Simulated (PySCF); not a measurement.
C$_{5}$H$_{11}$BSi

```yaml
atoms:
  - { symbol: C, position_ang: [2.7156, 0.2808, -1.3661] }
  - { symbol: C, position_ang: [1.7748, 0.4852, -0.4458] }
  - { symbol: B, position_ang: [1.4289, -0.5154, 0.6889] }
  - { symbol: C, position_ang: [0.3295, -0.1538, 1.7234] }
  - { symbol: Si, position_ang: [-1.3678, -0.7482, 1.0491] }
  - { symbol: C, position_ang: [-1.6353, -0.0608, -0.6839] }
  - { symbol: C, position_ang: [-2.5978, 0.7763, -1.0378] }
  - { symbol: H, position_ang: [2.9435, 0.9925, -2.1469] }
  - { symbol: H, position_ang: [3.3080, -0.6210, -1.3701] }
  - { symbol: H, position_ang: [1.2236, 1.4204, -0.5059] }
  - { symbol: H, position_ang: [1.9687, -1.5568, 0.7284] }
  - { symbol: H, position_ang: [0.2356, 0.9190, 1.8941] }
  - { symbol: H, position_ang: [0.4584, -0.6348, 2.6920] }
  - { symbol: H, position_ang: [-1.4108, -2.2171, 0.9923] }
  - { symbol: H, position_ang: [-2.4220, -0.2633, 1.9525] }
  - { symbol: H, position_ang: [-0.9253, -0.3741, -1.4422] }
  - { symbol: H, position_ang: [-3.3325, 1.1241, -0.3294] }
  - { symbol: H, position_ang: [-2.7040, 1.1534, -2.0444] }
```

Geometry: GFN2-xTB.

Method: PBE0/def2-SVPD, SCF density, gas phase in PySCF.

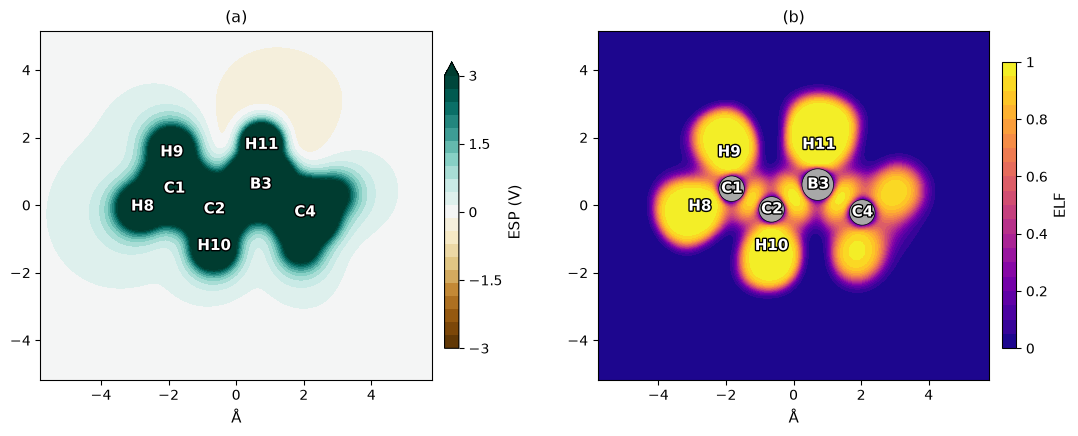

Figure 1. (a) molecular electrostatic potential; (b) electron localisation function on the plane of atoms C4, B3 and H11. Grey discs cover the atomic cores in the ELF map.

> Describe what can be read from this map.

- Atoms in the plane: C, B and H.
- C–C (1.33 Å): the ELF peaks at about 0.95 between the atoms: a short, multiple covalent bond.
- C–B (1.55 Å): the ELF peaks at about 1 between the atoms: a shared electron pair.
- C–H (1.08 Å): the ELF climbs to about 1 towards the hydrogen, as it does in any bond to H; an ordinary covalent bond to hydrogen.
- B–H (1.17 Å): the ELF climbs to about 1 towards the hydrogen (a covalent bond by its length).
- In this plane, outside the dense part of the molecule, the potential is most negative (−0.3 V) near H11.

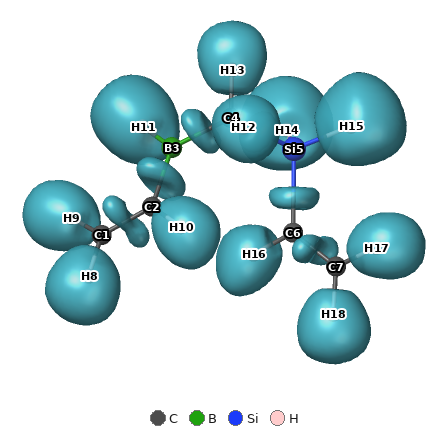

Figure 2. Isosurface of the electron localisation function at 0.85 (cyan), seen across its widest extent. Only the valence region is drawn (cores and ρ < 0.01 e/Å³ removed).

> Identify the bonds, lone pairs and shells in this picture.

The ELF exceeds this value in two regions between bonded B–C atoms (shared pairs), two regions between bonded C–C atoms (shared pairs), two regions between bonded C–Si atoms (shared pairs) and eleven regions around hydrogen nuclei. Profiles from the grid: C–C (1.32 Å): the ELF peaks at about 0.90 between the atoms (a multiple bond).

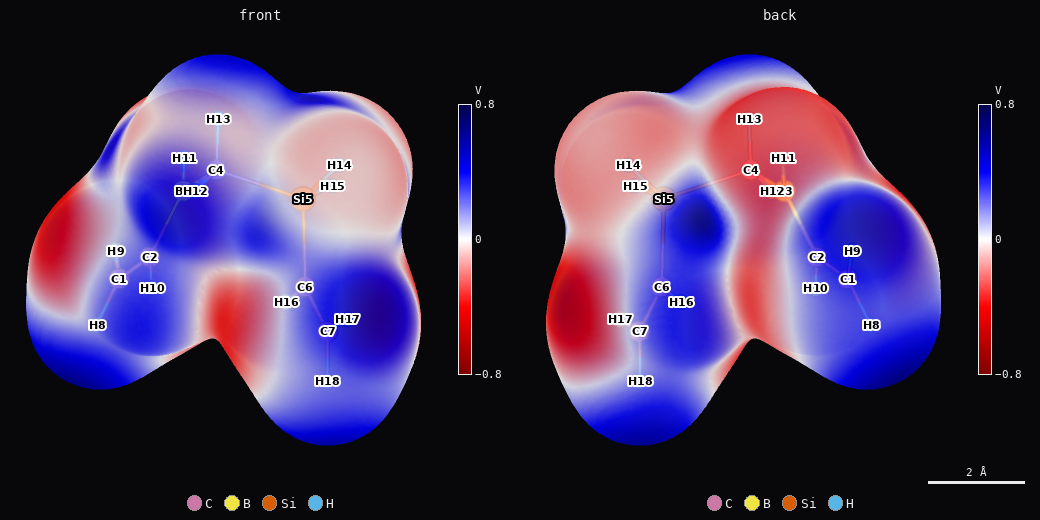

Figure 3. The electrostatic potential painted on the density surface at 0.001 e/bohr³, seen from the front and from behind; red is negative and blue positive.

> Where is the surface potential most negative and most positive?

The most negative region (about −0.5 V, or −12 kcal/mol for a unit charge) lies over the π face of C2, C6 and C7, the most positive (about +0.6 V, or +14 kcal/mol for a unit charge) over B3, Si5, H8 and H18.

Cost: the TDDFT PBE0/def2-SVPD run behind this (18 atoms in its input) took 98 s of wall time on one thread of Arm Neoverse N1, with a peak memory of 0.88 GiB. The host was shared, so the time is rough.
